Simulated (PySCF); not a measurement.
## Electronic structure of C4H3BF3N (SMILES C=N[C@H]1C(F)=C1B(F)F) in real space

```yaml
atoms:
  - { symbol: C, position_ang: [2.2959, -0.5516, -0.6766] }
  - { symbol: N, position_ang: [1.2626, 0.1571, -0.6167] }
  - { symbol: C, position_ang: [0.4150, 0.0828, 0.5011] }
  - { symbol: C, position_ang: [-0.4151, 1.2652, 0.8170] }
  - { symbol: F, position_ang: [-0.3769, 2.4638, 1.3273] }
  - { symbol: C, position_ang: [-1.0990, 0.3025, 0.2537] }
  - { symbol: B, position_ang: [-2.3782, -0.2858, -0.3252] }
  - { symbol: F, position_ang: [-2.4203, -1.4657, -0.9042] }
  - { symbol: F, position_ang: [-3.5319, 0.3457, -0.2640] }
  - { symbol: H, position_ang: [2.6102, -1.2510, 0.1053] }
  - { symbol: H, position_ang: [2.9209, -0.4689, -1.5516] }
  - { symbol: H, position_ang: [0.7180, -0.5949, 1.3079] }
```

Geometry: GFN2-xTB.

Level of theory: CAM-B3LYP/def2-SVPD, SCF density, gas phase in PySCF 2.14.0.

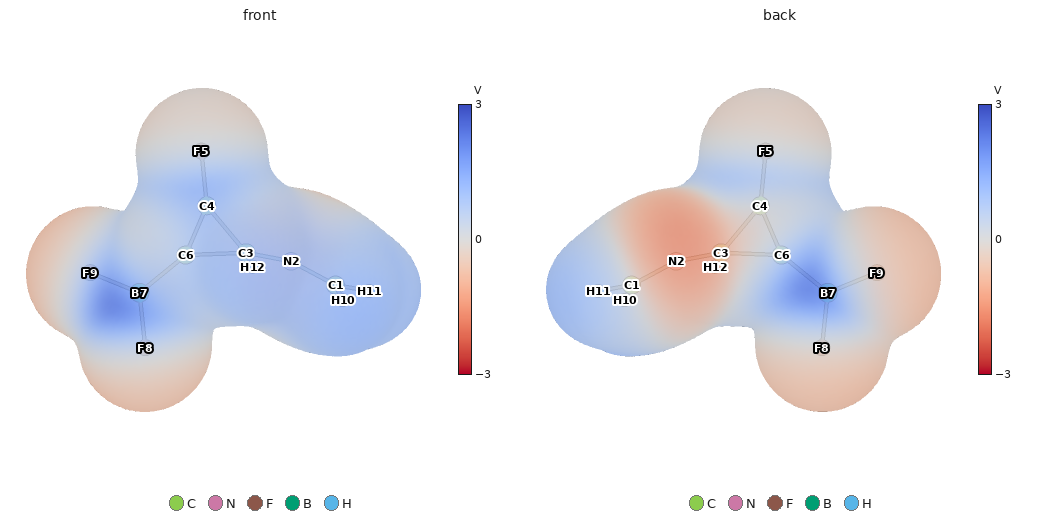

Figure 1. The molecular electrostatic potential painted on the density surface at 0.002 e/bohr³, seen from the front and from behind; red is negative and blue positive.

> Which sites attract a positive test charge, and which a negative one?

A positive charge is drawn to the negative regions and a negative charge to the positive ones. The most negative region (about −1.4 V) lies over N2, the most positive (about +2.0 V) over B7. N2 is a likely acceptor of a hydrogen bond.

> What dipole moment does the calculation give?

Its dipole moment is 2.83 D.

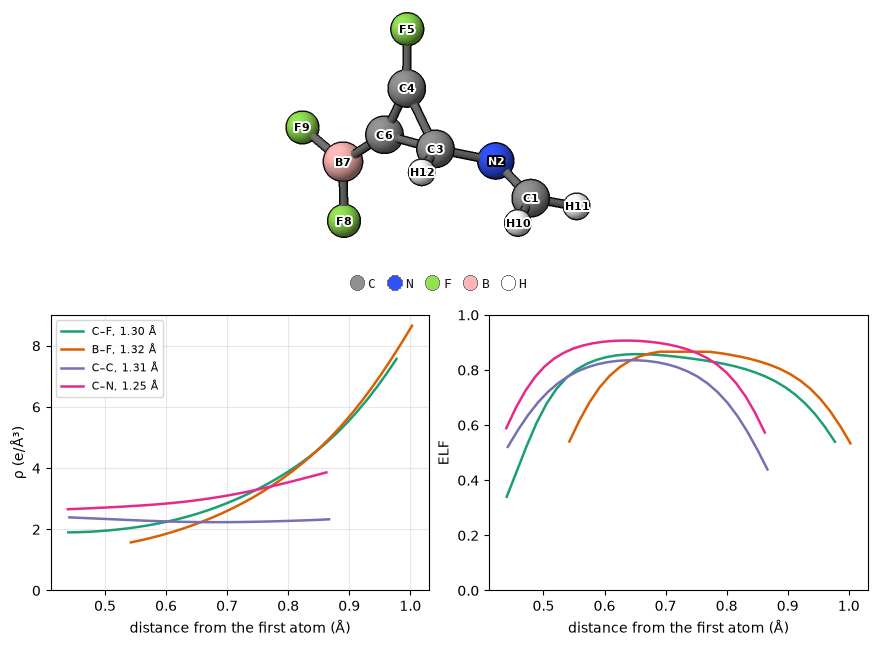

Figure 2. Total electron density and ELF along straight lines between neighbouring atoms. The curves leave out the atomic cores. The structure is drawn too.

> What can be read from the curves?

C–F (1.30 Å): the density is about 2.5 e/Å³ at the midpoint; the ELF peaks at about 0.85 between the atoms; a shared but strongly polarised pair.
B–F (1.32 Å): ρ is about 2.2 e/Å³ halfway; the ELF peaks at about 0.85 between the atoms, as expected for a shared but strongly polarised pair.
C–C (1.31 Å): the density is about 2.2 e/Å³ at the midpoint; the ELF peaks at about 0.85 between the atoms: a short, multiple covalent bond.
C–N (1.25 Å): ρ is about 2.9 e/Å³ halfway; the ELF peaks at about 0.90 between the atoms: a short, multiple covalent bond.

Timing: the TDDFT CAM-B3LYP/def2-SVPD run behind this (12 atoms in its input) took 96 s on one thread of Arm Neoverse N1, with a peak memory of 0.97 GiB. The host was shared with other jobs.
